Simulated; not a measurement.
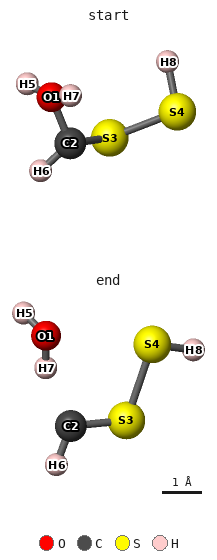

The structure of CH₄OS₂ before (top) and after (bottom) a relaxation, at one scale.

A ball-and-stick model, seen at a tilt.

The run was meant to prepare an end point of a later path (hydrogen shift) calculation, from a guessed geometry; whether the relaxed structure still is that end point isn't judged here.

These are results of RKS B3LYP-D4/def2-SVPD, not measurements.

The input:
```yaml
crystal:
  periodic: [false, false, false]
  atoms:
    - { symbol: O, position_ang: [-0.85534, 0.92206, -0.7006] }
    - { symbol: C, position_ang: [0.40511, 0.76775, -0.16685] }
    - { symbol: S, position_ang: [0.4639, -0.45831, 1.22466] }
    - { symbol: S, position_ang: [0.4435, -2.24097, 0.2462] }
    - { symbol: H, position_ang: [-1.44472, 1.32976, -0.05326] }
    - { symbol: H, position_ang: [0.81257, 1.68604, 0.26703] }
    - { symbol: H, position_ang: [-0.6628, 0.55558, -1.59989] }
    - { symbol: H, position_ang: [-0.88263, -2.40153, 0.13816] }
basis:
  gaussian: { orbitals: def2-SVPD }
hamiltonian:
  xc: b3lyp
  dispersion: d4
relax:
  f_tol: 0.02
  max_steps: 50
```

Command:
```bash
dft run input.yaml --threads 2 --pin off --max-ram 3072MiB --backend cpu --events-out ev --progress --plain --runs-dir out
```

Q: Describe what moved and what it gained.

A: The relaxation stopped without meeting its thresholds, so the last structure isn't shown to be converged. It used up its limit of 50 steps. The atom that moves furthest after the best rigid fit is H5 (1.29 Å). By element the largest moves are H 1.29 Å, S 1.09 Å, O 1.01 Å, C 0.66 Å. Some distances before and after: O1–C2 1.377 → 2.948 Å, C2–S3 1.856 → 1.610 Å, S3–S4 2.034 → 2.164 Å, S4–H8 1.340 → 1.358 Å. Bonds break, among them: O1–C2 (1.38 → 2.95 Å). Bond angles that change, for instance: H5–O1–H7 152.1° → 104.9°, S3–S4–H8 98.8° → 90.8°, S3–C2–H6 104.2° → 107.9°. Among other motions, groups turn about S3–S4 by about 85°, C2–S3 by about 20°. Over 41 accepted moves (49 points after the start) the energy falls by 2.357 eV. The largest force component goes from 4.9 to 0.26 eV/Å. The line search rejected the trial steps at points 10, 21, 27, 30, 36, 39, 42, 48 of the run, counted from 0. The run took 2.2 min on 2 threads of Intel(R) Xeon(R) Platinum 8488C (Sapphire Rapids), on a shared host, peak memory 0.33 GiB.
